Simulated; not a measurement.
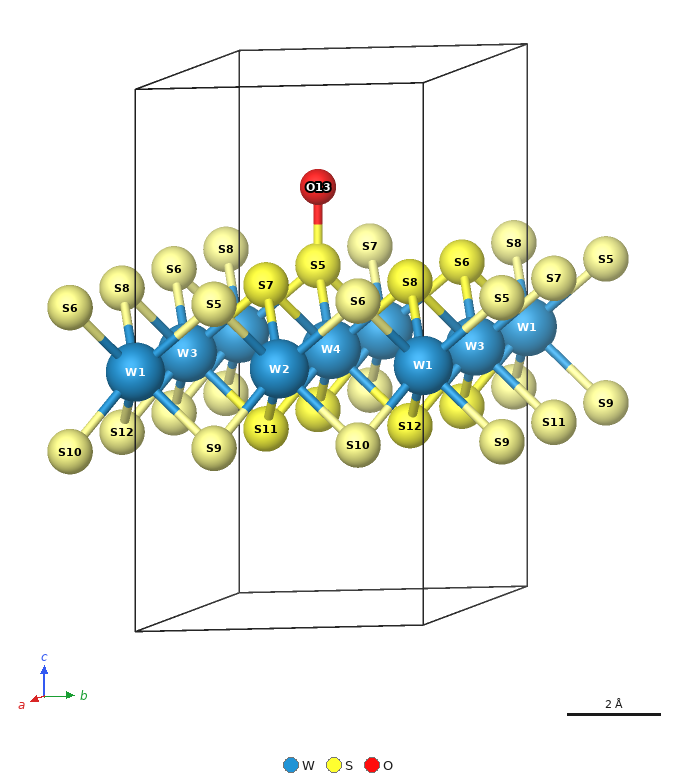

**Figure 1.** The structure as given in the input (ball-and-stick view of the cell of the calculation, with the vacuum cut short, seen slightly off an axis; neighbours outside the cell are drawn fainter; atoms are numbered from 1 in the order of the input). An atom can appear more than once, as a periodic image.

## Geometry relaxation of W₄S₈O (part 1 of 3)

System: W₄S₈O (slab, 13 atoms in the cell).
Method: DFT PBE+D3(BJ), scalar-relativistic, plane waves, PAW, PAW set soft_1, spin-polarised.

The input holds or restrains some coordinates. Forces given for the steps count only the free coordinates. Figures and captions count atoms from 1; the log counts them from 0 in places.

The program's output
```
Engine: dft, aarch64-unknown-linux-gnu
Pseudopotentials: kind: paw
Pseudopotential: W, paw, valence charge 14, recommended cutoff 420 eV (normal), [file]
Pseudopotential: S, paw, valence charge 6, recommended cutoff 420 eV (normal), [file]
Pseudopotential: O, paw, valence charge 6, recommended cutoff 420 eV (normal), [file]
Functional definition: PBE
  parameter kappa = 0.804
  parameter beta = 0.06672455060314922
  exchange = pbe_x(kappa = kappa, mu = beta*pi^2/3)
  correlation = pbe_c(beta = beta)
Crystal: 13 atoms, lattice volume = 645.024 Å³
Basis set: ecut = 420 eV, 12639 PW (Γ), exchange–correlation on 90×90×250 points (8 copies of the dense FFT grid, shifted against one another)
Bands: 69, of which v1, the nominal top of the filled ones, is band 55 counted from 1 (54 counted from 0)
Symmetry: 6 space group operations
k-points: 7 of 36 (time reversal used)
Non-local potential: W, projectors of the file, l = 0: 3, l = 1: 2, l = 2: 2, l = 3: 1
Non-local potential: S, projectors of the file, l = 0: 2, l = 1: 2, l = 2: 1
Non-local potential: O, projectors of the file, l = 0: 2, l = 1: 2, l = 2: 1
PAW form: soft (Blöchl's): semilocal exchange-correlation on the pseudo side does not see the compensation charge
PAW one-centre angular grid: W, 590 points (default); XC on 64 Gauss nodes
PAW one-centre angular grid: S, 110 points (default); XC on 64 Gauss nodes
PAW one-centre angular grid: O, 110 points (default); XC on 64 Gauss nodes
Initial density: superposition of atomic densities (neutral atoms: chi_scale 0, normalization atom)
Starting moments: Σ|m| = 2 μB on 1 of 13 sites
Initial wavefunctions: pseudopotential atomic-orbital guess
Functional: x = pbe(κ = 0.804, μ = 0.2195149727645171), c = pbe(β = 0.06672455060314922)
SCF iter   1: F=—  HF=-49337.306773 eV  |F-HF|=—  |Δ(HF+E_count)|=         —  Δρ=2.76e-2 (↑1.97e-2 ↓2.76e-2)  dr2=6.74e0  dr2_m=1.83e0  M=0.000 μB ∫|m|=0.890 μB  β_m=0.30  ethr=3.10e-3  p=0.000 e·Å  D=3.05e-7 V/Å  ΔV_dip=-0.00 eV  dr2_dipole=5.49e-2  V_vac-E_F(+/−)=5.81/5.81 eV  ⟨swp⟩=12.0  Hψ=5314  notcnv=0
Mixer restart at iter 1: flushing history
efield: sawtooth ramp at fractional position 0.8251 (placed from the atoms, in the widest stretch of the axis that holds none; the zero of the levels goes with the place), width 0.0400; the density the first Hamiltonian is built on has a dipole p = 0.000 e·Å; the dipole correction subtracts the counter field D = 3.05e-7 V/Å, which shifts the + side's vacuum level by -0.00 eV against the − side's; the planar-averaged density in the ramp window peaks in size at 1.7e-7 e/Å³
preconditioner: auto → Resta (q_TF=auto, 2.032 Å⁻¹)  ε∞=3.1  [insulator: Δε(μ)=0.446 eV  Ē_g=8.778 eV  σ=0.050 eV  W_gap=1.00  n_scr=84 (ndim 8)  ℏωp=12.8 eV  f_vac=0.617  D(μ)=0.00/eV (n_scr^D=0)  ε∞_Penn≈3.1  vacuum switching on, ρ_ref=5.6e-3 e/Å³]
spin=Collinear: Resta preconditioning applied to the charge; magnetization (m = ρ↑ − ρ↓) channel mixes plain (no charge-response kernel on spin).
SCF iter   2: F=—  HF=-49337.664334 eV  |F-HF|=—  |Δ(HF+E_count)|=   3.58e-1  Δρ=1.86e-2 (↑1.53e-2 ↓1.86e-2)  dr2=2.34e0  dr2_m=1.13e0  M=0.000 μB ∫|m|=0.723 μB  β_m=0.30  ethr=3.10e-3  p=-0.080 e·Å  D=-2.24e-2 V/Å  ΔV_dip=0.42 eV  dr2_dipole=3.94e-2  V_vac-E_F(+/−)=6.14/5.72 eV  ⟨swp⟩=2.6  Hψ=1685  notcnv=0  defer=98  κ⁻¹=1.0e0(r=1)
SCF iter   3: F=—  HF=-49338.144598 eV  |F-HF|=—  |Δ(HF+E_count)|=   4.80e-1  Δρ=9.73e-3 (↑9.73e-3 ↓9.11e-3)  dr2=3.74e-1  dr2_m=4.02e-1  M=0.000 μB ∫|m|=0.471 μB  β_m=0.30  ethr=2.13e-3  p=-0.203 e·Å  D=-5.69e-2 V/Å  ΔV_dip=1.06 eV  dr2_dipole=6.12e-3  V_vac-E_F(+/−)=6.38/5.32 eV  ⟨swp⟩=2.6  Hψ=1582  notcnv=0  defer=98
density mixer auto → msr1: gapped (density of states about μ 0.23 of a free-electron gas's, 84 screened modes)
SCF iter   4: F=—  HF=-49338.311840 eV  |F-HF|=—  |Δ(HF+E_count)|=   1.67e-1  Δρ=4.52e-3 (↑4.52e-3 ↓2.87e-3)  dr2=7.04e-2  dr2_m=6.63e-2  M=0.000 μB ∫|m|=0.244 μB  β_m=0.50  ethr=3.40e-4  p=-0.292 e·Å  D=-8.19e-2 V/Å  ΔV_dip=1.53 eV  dr2_dipole=1.20e-3  V_vac-E_F(+/−)=6.51/4.99 eV  ⟨swp⟩=3.6  Hψ=2094  notcnv=0  defer=96
SCF iter   5: F=—  HF=-49338.343256 eV  |F-HF|=—  |Δ(HF+E_count)|=         —  Δρ=1.43e-3 (↑1.43e-3 ↓9.49e-4)  dr2=3.38e-2  dr2_m=6.29e-3  M=0.000 μB ∫|m|=0.082 μB  β_m=0.50  ethr=6.40e-5  p=-0.347 e·Å  D=-9.73e-2 V/Å  ΔV_dip=1.82 eV  dr2_dipole=7.80e-3  V_vac-E_F(+/−)=6.66/4.85 eV  ⟨swp⟩=2.9  Hψ=1657  notcnv=0  defer=96
SCF iter   6: F=—  HF=-49338.348713 eV  |F-HF|=—  |Δ(HF+E_count)|=   5.46e-3  Δρ=6.85e-4 (↑5.11e-4 ↓6.85e-4)  dr2=1.67e-2  dr2_m=1.06e-3  M=0.000 μB ∫|m|=0.044 μB  β_m=0.46  ethr=3.07e-5  p=-0.316 e·Å  D=-8.86e-2 V/Å  ΔV_dip=1.65 eV  dr2_dipole=3.97e-3  V_vac-E_F(+/−)=6.57/4.92 eV  ⟨swp⟩=2.2  Hψ=1467  notcnv=0  defer=96
SCF iter   7: F=—  HF=-49338.346871 eV  |F-HF|=—  |Δ(HF+E_count)|=   1.84e-3  Δρ=4.16e-4 (↑4.16e-4 ↓4.09e-4)  dr2=6.19e-4  dr2_m=7.86e-4  M=0.000 μB ∫|m|=0.036 μB  β_m=0.73  ethr=1.52e-5  p=-0.328 e·Å  D=-9.21e-2 V/Å  ΔV_dip=1.72 eV  dr2_dipole=6.94e-6  V_vac-E_F(+/−)=6.59/4.88 eV  ⟨swp⟩=1.9  Hψ=1190  notcnv=0  defer=96
SCF iter   8: F=—  HF=-49338.347564 eV  |F-HF|=—  |Δ(HF+E_count)|=   6.92e-4  Δρ=2.15e-4 (↑8.48e-5 ↓2.15e-4)  dr2=2.63e-4  dr2_m=8.01e-5  M=0.000 μB ∫|m|=0.012 μB  β_m=0.63  ethr=5.62e-7  p=-0.325 e·Å  D=-9.12e-2 V/Å  ΔV_dip=1.70 eV  dr2_dipole=5.67e-6  V_vac-E_F(+/−)=6.57/4.87 eV  ⟨swp⟩=3.1  Hψ=1963  notcnv=0  defer=96
SCF iter   9: F=—  HF=-49338.347556 eV  |F-HF|=—  |Δ(HF+E_count)|=   7.58e-6  Δρ=5.23e-5 (↑2.33e-5 ↓5.23e-5)  dr2=2.66e-5  dr2_m=5.59e-6  M=0.000 μB ∫|m|=0.004 μB  β_m=0.73  ethr=2.39e-7  p=-0.325 e·Å  D=-9.12e-2 V/Å  ΔV_dip=1.70 eV  dr2_dipole=1.67e-6  V_vac-E_F(+/−)=6.57/4.87 eV  ⟨swp⟩=2.4  Hψ=1543  notcnv=0  defer=96
iter 10 did not close the SCF: its close was put off for a magnetic moment that had not settled (scf_convergence_deferred on its scf_iter line)
SCF iter  10: F=-49338.347553 eV  HF=-49338.347565 eV  |F-HF|=1.20e-5  |Δ(HF+E_count)|=   9.06e-6  Δρ=1.66e-5 (↑1.66e-5 ↓1.56e-5)  dr2=1.33e-5  dr2_m=2.57e-7  M=0.000 μB ∫|m|=0.001 μB  β_m=0.67  ethr=1.42e-8  p=-0.325 e·Å  D=-9.12e-2 V/Å  ΔV_dip=1.70 eV  dr2_dipole=4.60e-7  V_vac-E_F(+/−)=6.57/4.87 eV  ⟨swp⟩=14.3  Hψ=5649  notcnv=0
iter 11 did not close the SCF: its close was put off for a magnetic moment that had not settled (scf_convergence_deferred on its scf_iter line)
SCF iter  11: F=-49338.347558 eV  HF=-49338.347565 eV  |F-HF|=6.46e-6  |Δ(HF+E_count)|=   4.35e-7  Δρ=1.35e-5 (↑9.02e-6 ↓1.35e-5)  dr2=7.34e-6  dr2_m=1.23e-7  M=0.000 μB ∫|m|=0.001 μB  β_m=0.55  ethr=1.21e-8  p=-0.325 e·Å  D=-9.13e-2 V/Å  ΔV_dip=1.70 eV  dr2_dipole=4.77e-8  V_vac-E_F(+/−)=6.57/4.87 eV  ⟨swp⟩=5.1  Hψ=3726  notcnv=0
iter 12 did not close the SCF: its close was put off for a magnetic moment that had not settled (scf_convergence_deferred on its scf_iter line)
SCF iter  12: F=-49338.347563 eV  HF=-49338.347564 eV  |F-HF|=1.00e-6  |Δ(HF+E_count)|=   6.62e-7  Δρ=6.82e-6 (↑3.10e-6 ↓6.82e-6)  dr2=1.22e-6  dr2_m=4.83e-8  M=0.000 μB ∫|m|=0.001 μB  β_m=0.63  ethr=6.68e-9  p=-0.325 e·Å  D=-9.13e-2 V/Å  ΔV_dip=1.70 eV  dr2_dipole=1.57e-8  V_vac-E_F(+/−)=6.57/4.86 eV  ⟨swp⟩=3.6  Hψ=2953  notcnv=0
SCF iter  13: F=-49338.347564 eV  HF=-49338.347564 eV  |F-HF|=1.04e-8  |Δ(HF+E_count)|=   3.34e-8  Δρ=1.61e-6 (↑1.61e-6 ↓1.57e-6)  dr2=3.65e-8  dr2_m=8.12e-9  M=0.000 μB ∫|m|=0.000 μB  ethr=1.11e-9  p=-0.325 e·Å  D=-9.13e-2 V/Å  ΔV_dip=1.70 eV  dr2_dipole=1.42e-10  V_vac-E_F(+/−)=6.57/4.86 eV  ⟨swp⟩=2.4  Hψ=2701  notcnv=0
WARN: the starting moments were not kept: the SCF closed with an absolute magnetisation of 3.1e-4 μB, where they sum to 2 μB in size (1 site). That is at most 0.1 of that sum. Measured as dr2_m measures the in/out step, that magnetisation stands 4.0e-9 eV from none, at or under the dr2_threshold of 1.6e-5 eV: it is no larger than a step whose dr2_m would equal this threshold. The system may hold no moment; this SCF shows only that its start led to no more than that. To try another start: raise the starting moments (crystal.atoms[].spin, magnetization.per_species, magnetization.initial_magnetization, or on a non-collinear deck that types none of these the spinor_matrix: blocks that start its atoms; where the total moment is fixed, keep their sum and leave initial_magnetization as it is; typed ones take the place of any that the run laid by itself, positive ones on a crystal's lanthanoids without a Hubbard term where scf.initial_density.shell_occupations: [] is typed) or, if the notice of its spin-set hold's release reads "site moments contracting" or "site moments show no strong build", lengthen the hold (scf.mixing.spin_hold: { on: { confirm: 4 } }). Each may lead to a state that holds a moment. A second SCF, from the converged charge density, with the starting moments and any scf.initial_density.shell_occupations laid on it anew, would have followed, and was not run: the deck does not ask for one (magnetization.retry_lost_moments is false, the default). To let it run, set magnetization.retry_lost_moments: true and run the deck again, where that key's refused combinations let it; where memory then withholds it, that run's warning says so.
SCF 1 converged in 13 iterations: F = -49338.347564 eV  dr2 = 3.65e-8
  greatest PAW one-centre occupation: 0.999 electrons in one spin orbital (limit 2), on the W atom at site 2 (counted from 0), in its partial waves of l = 0
relax step   1: F+E_penalty+E_count = -49338.34756409 eV  Δ(F+E_penalty+E_count) = +0.000e0 eV  max|allowed force component| = 5.461e0 eV/Å  Δτ_max = 0.0000 Å  (13 SCF iters, dr2 threshold 1.56e-5 eV, accepted)
Initial density: handed on by an earlier stage of this run
Starting moments: Σ|m| = 2 μB on 1 of 13 sites; this step starts from the density that it was given
Initial wavefunctions: those handed on with the density
iter 1 solved again at ethr=8.80e-5 eV; its pass at ethr=3.10e-3 eV (dr2=9.68e-2 eV) is discarded
```

Cost: a run of the PBE+D3(BJ) relaxation behind this (13 atoms in its input) took 2 min of wall time on 4 threads of AMD EPYC 7R43 (Zen 3), with a peak memory of 1.6 GiB. Command: `dft run input.yaml --threads 4 --pin off --max-ram 12288MiB --backend cpu --events-out ev --progress --plain --runs-dir out`. The host was shared with other jobs. The program was a development build.
